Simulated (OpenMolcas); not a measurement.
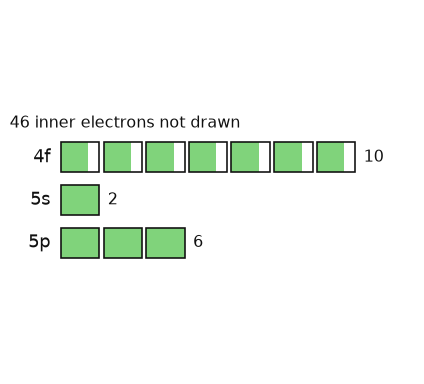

**Figure 1.** The outer shells of the leading configuration of the lowest level: a box for each of the 2l + 1 orbitals, shaded by the share of the shell that is filled, with the electron count at the right.

# Multiconfigurational calculation: Dy²⁺ complex (part 1 of 2)

System: Dy²⁺ with 8 ligands (F; cube, 2.345 Å), embedded in CaF2 by model potentials and point charges, whose field is part of the energies.
Method: state-averaged CASSCF, active space 10 electrons in the shell 4f, basis ANO-RCC-VDZP on the metal and ANO-RCC-VDZP on the ligands, DKH2 scalar Hamiltonian, spin-orbit coupling by RASSI with atomic mean-field integrals (OpenMolcas).

## Input
```
&GATEWAY
Basis set
Dy.ANO-RCC-VDZP.
Dy1 0.0 0.0 0.0 Angstrom
End of basis
Basis set
F.ANO-RCC-VDZP.
L1 1.353886 1.353886 1.353886 Angstrom
L2 1.353886 1.353886 -1.353886 Angstrom
L3 1.353886 -1.353886 1.353886 Angstrom
L4 1.353886 -1.353886 -1.353886 Angstrom
End of basis
Basis set
Ca.EMB-AIMP.Pascual.0s.0s.ECP.CaF2.
PseudoCharge
* 21 symmetry-unique lattice sites within 7.6 angstrom
End of basis
Basis set
F.EMB-AIMP.Pascual.0s.0s.ECP.CaF2.
PseudoCharge
* 40 symmetry-unique lattice sites within 7.6 angstrom
End of basis
Symmetry
XYZ
AngMom=0.0 0.0 0.0
AMFI
RICD
XField
1348 Angstrom 0
* Evjen-weighted lattice charges
&SEWARD
&RASSCF
FileOrb=start.orb
Symmetry=1
Spin=5
nActEl=10 0 0
Inactive=35 32
Ras2=0 7
CIRoot=35 35 1
SDav=35
CIMx=300
Iter=150 100
PrWF=0.3
OrbListing=Nothing
MaxOrb=0
LevShft=1.0
>>> COPY $Project.JobIph JOB001
&RASSCF
FileOrb=start.orb
Symmetry=1
Spin=3
nActEl=10 0 0
Inactive=35 32
Ras2=0 7
CIRoot=162 162 1
SDav=210
CIMx=300
Iter=150 100
PrWF=0.3
OrbListing=Nothing
MaxOrb=0
CIOnly
LevShft=1.0
>>> COPY $Project.JobIph JOB002
&RASSCF
FileOrb=start.orb
Symmetry=1
Spin=1
nActEl=10 0 0
Inactive=35 32
Ras2=0 7
CIRoot=162 162 1
SDav=196
CIMx=300
Iter=150 100
PrWF=0.3
OrbListing=Nothing
MaxOrb=0
CIOnly
LevShft=1.0
>>> COPY $Project.JobIph JOB003
&RASSI
NrOfJobIphs=3 32 106 31
1 2 3 4 5 6 7 8 9 10 11 12 13 14 15 16 17 18 19 20 21 22 23 24 25 26 27
28 29 30 31 32
1 2 3 4 5 6 7 8 9 10 11 12 13 14 15 16 17 18 19 20 21 22 23 24 25 26 27
28 29 30 31 32 33 34 35 36 37 38 39 40 41 42 43 44 45 46 47 48 49 50 51
52 53 54 55 56 57 58 59 60 61 62 63 64 65 66 67 68 69 70 71 72 73 74 75
76 77 78 79 80 81 82 83 84 85 86 87 88 89 90 91 92 93 94 95 96 97 98 99
100 101 102 103 104 105 106
1 2 3 4 5 6 7 8 9 10 11 12 13 14 15 16 17 18 19 20 21 22 23 24 25 26 27
28 29 30 31
IphNames
JOB001
JOB002
JOB003
EJob
SpinOrbit
DIPRint=1.0
SOCoupling=1000.0
Subsets=2
Property=9
'ANGMOM' 1 'ANGMOM' 2 'ANGMOM' 3 'MLTPL  1' 1 'MLTPL  1' 2 'MLTPL  1' 3
'AMFI' 1 'AMFI' 2 'AMFI' 3
SOProperty=3
'ANGMOM' 1 'ANGMOM' 2 'ANGMOM' 3
```

The file start.orb holds starting orbitals from an earlier step. A driver script formed the levels outside the program, from RASSI's spin-orbit matrix and the active-space energies, averaged over the components of each term or state.

Hardware: 1 thread of Arm Neoverse V1, 24 GiB of memory available, shared host.

Command:
```bash
OMP_NUM_THREADS=1 MOLCAS_MEM=2457 MOLCAS_PROJECT=a pymolcas a.inp > a.log  # once for each step of the input, in one work folder
```

## The program's output (extracts)
```
--- SEWARD ---
Basis set label: DY.ANO-RCC...7S6P4D2F1G.

      Electronic valence basis set:
      ------------------
      Associated Effective Charge  66.000000 au
      Associated Actual Charge     66.000000 au
      Nuclear Model: Point charge

      Shell  nPrim  nBasis  Cartesian Spherical Contaminant
         s      25       7        X
         p      22       6        X
         d      15       4                 X
         f      11       2                 X
         g       4       1                 X
                  Relativistic Douglas-Kroll-Hess integrals:
                    - DKH order of Hamiltonian: 2
                    - DKH order of Properties : 0
                  Atomic mean-field integrals
--- RASSCF ---
Wave function specifications:
      -----------------------------

      Number of closed shell electrons         134
      Number of electrons in active shells      10
      Max number of holes in RAS1 space          0
      Max nr of electrons in RAS3 space          0
      Number of inactive orbitals               67
      Number of active orbitals                  7
      Number of secondary orbitals             106
      Spin quantum number                      2.0
      State symmetry                             1
Orbital specifications:
      -----------------------

      Symmetry species                           1   2
                                                ag  au
      Frozen orbitals                            0   0
      Inactive orbitals                         35  32
      Active orbitals                            0   7
      RAS1 orbitals                              0   0
      RAS2 orbitals                              0   7
      RAS3 orbitals                              0   0
      Secondary orbitals                        57  49
      Deleted orbitals                           0   0
      Number of basis functions                 92  88
      Number of CSFs                            35
      Number of root(s) required                35
      Iter CI   SX   CI       RASSCF       Energy    max ROT     max BLB   max BLB  Level Ln srch  Step   QN
          iter iter root      energy       change     param      element    value   shift minimum  type update
 Nr of preliminary CI iterations:   1
      Total energies have been shifted. Add               -12000.00 au
        1   1   11    0  -943.80154168    0.00E+00  -5.15E-02   14  53 2 -3.11E-01*  0.50   0.00    SX    NO
        2   1   11    0  -944.43809763   -6.37E-01* -1.75E-02   34  41 2  8.31E-02*  0.52   0.00    SX    NO
        3   1   12    0  -944.46423639   -2.61E-02* -1.99E-02   36  43 2 -8.02E-02*  0.35   0.00    SX    NO
        4   1   11    0  -944.46810259   -3.87E-03*  1.94E-02   34  41 2  8.79E-02*  0.49   0.00    SX    NO
        5   1   12    0  -944.46919933   -1.10E-03* -1.85E-02   34  41 2 -8.44E-02*  0.33   0.52    SX   YES
        6   1   11    0  -944.47126048   -2.06E-03*  1.56E-02   34  41 2  7.57E-02*  0.48   0.54    SX   YES
        7   1   12    0  -944.47339845   -2.14E-03* -1.35E-02   34  41 2 -6.08E-02*  0.35   0.55    SX   YES
        8   1   11    0  -944.47399373   -5.95E-04*  1.22E-02   34  41 2  5.73E-02*  0.46   0.52    SX   YES
        9   1   12    0  -944.47487788   -8.84E-04* -1.11E-02   34  41 2 -4.93E-02*  0.37   0.53    SX   YES
       10   1   11    0  -944.47513475   -2.57E-04*  1.03E-02   34  41 2  4.74E-02*  0.45   0.51    SX   YES
        ...
       29   1    6    0  -944.47763168    1.49E-07*  1.89E-05   36  49 2  1.51E-05   0.41   0.05    LS   YES
       30   1    7    0  -944.47763166    2.03E-08*  1.39E-05   36  43 2  9.77E-05   0.41  -0.05    LS   YES
       31   1    6    0  -944.47763167   -1.35E-08* -1.80E-05   36  43 2  3.13E-05   0.41   1.24    QN   YES
       32   1    5    0  -944.47763167   -2.55E-09   4.64E-06   36  49 2  5.44E-06   0.41   1.11    QN   YES
      Convergence after 32 iterations
       33   1    5    0  -944.47763167    2.97E-09   4.64E-06   38  45 2 -2.00E-06   0.41   1.11    QN   YES
      Natural orbitals and occupation numbers for root  1
      sym 2:   1.167696   1.000000   1.832304   1.167696   1.167696   1.832304   1.832304
      Natural orbitals and occupation numbers for root  2
      sym 2:   1.724330   1.025894   1.096773   1.269762   1.902893   1.641136   1.339213
      Natural orbitals and occupation numbers for root  3
      sym 2:   1.425112   1.023376   1.972965   1.578777   1.017884   1.419084   1.562802
::    RASSCF root number  1 Total energy: -12944.55409803
::    RASSCF root number  2 Total energy: -12944.55332106
::    RASSCF root number  3 Total energy: -12944.55332106
::    RASSCF root number  4 Total energy: -12944.55332106
::    RASSCF root number  5 Total energy: -12944.55317959
::    RASSCF root number  6 Total energy: -12944.55290403
::    RASSCF root number  7 Total energy: -12944.55290403
::    RASSCF root number  8 Total energy: -12944.55290403
::    RASSCF root number  9 Total energy: -12944.55082045
::    RASSCF root number 10 Total energy: -12944.55082045
::    RASSCF root number 11 Total energy: -12944.55024833
::    RASSCF root number 12 Total energy: -12944.55024833
::    RASSCF root number 13 Total energy: -12944.55024833
::    RASSCF root number 14 Total energy: -12944.47944028
::    RASSCF root number 15 Total energy: -12944.47766891
::    RASSCF root number 16 Total energy: -12944.47742854
::    RASSCF root number 17 Total energy: -12944.47742854
::    RASSCF root number 18 Total energy: -12944.47742854
::    RASSCF root number 19 Total energy: -12944.47729755
::    RASSCF root number 20 Total energy: -12944.47729755
::    RASSCF root number 21 Total energy: -12944.47729755
::    RASSCF root number 22 Total energy: -12944.43649390
::    RASSCF root number 23 Total energy: -12944.43649390
::    RASSCF root number 24 Total energy: -12944.43598314
::    RASSCF root number 25 Total energy: -12944.43598314
::    RASSCF root number 26 Total energy: -12944.43598314
::    RASSCF root number 27 Total energy: -12944.43546004
::    RASSCF root number 28 Total energy: -12944.43286217
::    RASSCF root number 29 Total energy: -12944.43286217
::    RASSCF root number 30 Total energy: -12944.43286217
--- RASSCF ---
Wave function specifications:
      -----------------------------

      Number of closed shell electrons         134
      Number of electrons in active shells      10
      Max number of holes in RAS1 space          0
      Max nr of electrons in RAS3 space          0
      Number of inactive orbitals               67
      Number of active orbitals                  7
      Number of secondary orbitals             106
      Spin quantum number                      1.0
      State symmetry                             1
Orbital specifications:
      -----------------------

      Symmetry species                           1   2
                                                ag  au
      Frozen orbitals                            0   0
      Inactive orbitals                         35  32
      Active orbitals                            0   7
      RAS1 orbitals                              0   0
      RAS2 orbitals                              0   7
      RAS3 orbitals                              0   0
      Secondary orbitals                        57  49
      Deleted orbitals                           0   0
      Number of basis functions                 92  88
      Number of CSFs                           210
      Number of root(s) required               162
      Iter CI   SX   CI       RASSCF       Energy    max ROT     max BLB   max BLB  Level Ln srch  Step   QN
          iter iter root      energy       change     param      element    value   shift minimum  type update
 Nr of preliminary CI iterations:   1
        1   1    0    0-12944.37678177    0.00E+00   0.00E+00   33  40 2 -9.62E-03*  0.00   0.00    SX    NO
      Natural orbitals and occupation numbers for root  1
      sym 2:   1.400914   1.376906   1.472153   1.406089   1.420927   1.463632   1.459379
      Natural orbitals and occupation numbers for root  2
      sym 2:   1.415549   1.377167   1.469845   1.412228   1.400498   1.458315   1.466397
      Natural orbitals and occupation numbers for root  3
      sym 2:   1.400860   1.376883   1.472247   1.421077   1.405970   1.463530   1.459433
::    RASSCF root number  1 Total energy: -12944.46411141
::    RASSCF root number  2 Total energy: -12944.46411141
::    RASSCF root number  3 Total energy: -12944.46411141
::    RASSCF root number  4 Total energy: -12944.46407442
::    RASSCF root number  5 Total energy: -12944.46407442
::    RASSCF root number  6 Total energy: -12944.46405118
::    RASSCF root number  7 Total energy: -12944.46405118
::    RASSCF root number  8 Total energy: -12944.46405118
::    RASSCF root number  9 Total energy: -12944.46368035
::    RASSCF root number 10 Total energy: -12944.46368035
::    RASSCF root number 11 Total energy: -12944.46368035
::    RASSCF root number 12 Total energy: -12944.46361781
::    RASSCF root number 13 Total energy: -12944.46361781
::    RASSCF root number 14 Total energy: -12944.46361781
::    RASSCF root number 15 Total energy: -12944.46361484
::    RASSCF root number 16 Total energy: -12944.43988835
::    RASSCF root number 17 Total energy: -12944.43988835
::    RASSCF root number 18 Total energy: -12944.43982493
::    RASSCF root number 19 Total energy: -12944.43982493
::    RASSCF root number 20 Total energy: -12944.43982493
::    RASSCF root number 21 Total energy: -12944.43935076
::    RASSCF root number 22 Total energy: -12944.43935076
::    RASSCF root number 23 Total energy: -12944.43935076
::    RASSCF root number 24 Total energy: -12944.43825329
::    RASSCF root number 25 Total energy: -12944.43825329
::    RASSCF root number 26 Total energy: -12944.43825329
::    RASSCF root number 27 Total energy: -12944.43053461
::    RASSCF root number 28 Total energy: -12944.43053461
::    RASSCF root number 29 Total energy: -12944.43018060
::    RASSCF root number 30 Total energy: -12944.43018060
--- RASSCF ---
Wave function specifications:
      -----------------------------

      Number of closed shell electrons         134
      Number of electrons in active shells      10
      Max number of holes in RAS1 space          0
      Max nr of electrons in RAS3 space          0
      Number of inactive orbitals               67
      Number of active orbitals                  7
      Number of secondary orbitals             106
      Spin quantum number                      0.0
      State symmetry                             1
Orbital specifications:
      -----------------------

      Symmetry species                           1   2
                                                ag  au
      Frozen orbitals                            0   0
      Inactive orbitals                         35  32
      Active orbitals                            0   7
      RAS1 orbitals                              0   0
      RAS2 orbitals                              0   7
      RAS3 orbitals                              0   0
      Secondary orbitals                        57  49
      Deleted orbitals                           0   0
      Number of basis functions                 92  88
      Number of CSFs                           196
      Number of root(s) required               162
      Iter CI   SX   CI       RASSCF       Energy    max ROT     max BLB   max BLB  Level Ln srch  Step   QN
          iter iter root      energy       change     param      element    value   shift minimum  type update
 Nr of preliminary CI iterations:   1
        1   1    0    0-12944.30186823    0.00E+00   0.00E+00   33  40 2 -1.68E-02*  0.00   0.00    SX    NO
      Natural orbitals and occupation numbers for root  1
      sym 2:   1.269838   1.028636   1.789186   1.350755   1.256436   1.670611   1.634537
      Natural orbitals and occupation numbers for root  2
      sym 2:   1.624743   1.028588   1.272574   1.260317   1.347108   1.795339   1.671332
      Natural orbitals and occupation numbers for root  3
      sym 2:   1.335190   1.028438   1.813375   1.257471   1.295638   1.622825   1.647063
::    RASSCF root number  1 Total energy: -12944.41115539
::    RASSCF root number  2 Total energy: -12944.41115539
::    RASSCF root number  3 Total energy: -12944.41115539
::    RASSCF root number  4 Total energy: -12944.41045820
::    RASSCF root number  5 Total energy: -12944.41045820
::    RASSCF root number  6 Total energy: -12944.41038096
::    RASSCF root number  7 Total energy: -12944.41038096
::    RASSCF root number  8 Total energy: -12944.41038096
::    RASSCF root number  9 Total energy: -12944.41032405
::    RASSCF root number 10 Total energy: -12944.40922976
::    RASSCF root number 11 Total energy: -12944.40922976
::    RASSCF root number 12 Total energy: -12944.40922976
::    RASSCF root number 13 Total energy: -12944.40859353
::    RASSCF root number 14 Total energy: -12944.40859353
::    RASSCF root number 15 Total energy: -12944.40858067
::    RASSCF root number 16 Total energy: -12944.40858067
::    RASSCF root number 17 Total energy: -12944.40858067
::    RASSCF root number 18 Total energy: -12944.39471135
::    RASSCF root number 19 Total energy: -12944.39471135
::    RASSCF root number 20 Total energy: -12944.39305053
::    RASSCF root number 21 Total energy: -12944.39305053
::    RASSCF root number 22 Total energy: -12944.39305053
::    RASSCF root number 23 Total energy: -12944.38247983
::    RASSCF root number 24 Total energy: -12944.38247983
::    RASSCF root number 25 Total energy: -12944.38247983
::    RASSCF root number 26 Total energy: -12944.38037219
::    RASSCF root number 27 Total energy: -12944.38036918
::    RASSCF root number 28 Total energy: -12944.38036918
::    RASSCF root number 29 Total energy: -12944.38036918
::    RASSCF root number 30 Total energy: -12944.38035757
```

(Continued in part 2.) Outcome of the run: converged.

Timing: the OpenMolcas run behind this (21 atoms in its input) took 2.6 min (wall time) on one thread of Arm Neoverse V1. The machine was shared, so the time is rough.
